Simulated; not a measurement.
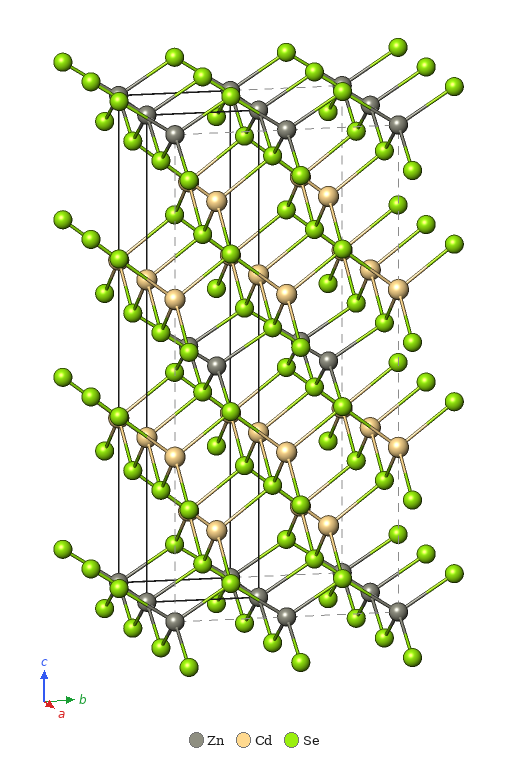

Ball-and-stick drawing of the structure, looking slightly off an axis. Shown are 2×2×1 repeats of the conventional unit cell, one of them outlined in solid lines. A few atoms beyond the faces are included.

ZnCd2Se3, space group I-4m2 (No. 119), a = 4.25 Å, b = 4.25 Å, c = 18.27 Å, α = 90.00°, β = 90.00°, γ = 90.00°.

Method used: unnamed code, DFT PBE, scalar-relativistic, plane waves, PAW. It ran with E_cut = 420 eV, k-points about 0.21 Å⁻¹ apart, Gaussian smearing of 0.02 eV, no spin polarisation.

> What does the calculation say: metal or gapped?

A semiconductor at this level, with a gap of 0.61 eV on the k-mesh (the true edges may lie between mesh points, so the gap can be somewhat smaller).

The cell started as a structure type filled with these elements by a generator (whether the compound takes this form wasn't checked). Earlier steps of the study, as a rule a relaxation of our own, may have changed the cell and positions, so they can lie some per cent off the listed ones. It went into a calculation with the program.

Cost: the run behind this (6 atoms in its input, 2 SCF iterations) took 31 s of wall time on 4 threads of Arm Neoverse V1, with a peak memory of 0.98 GiB. The host was shared with other jobs. The program was a development build.
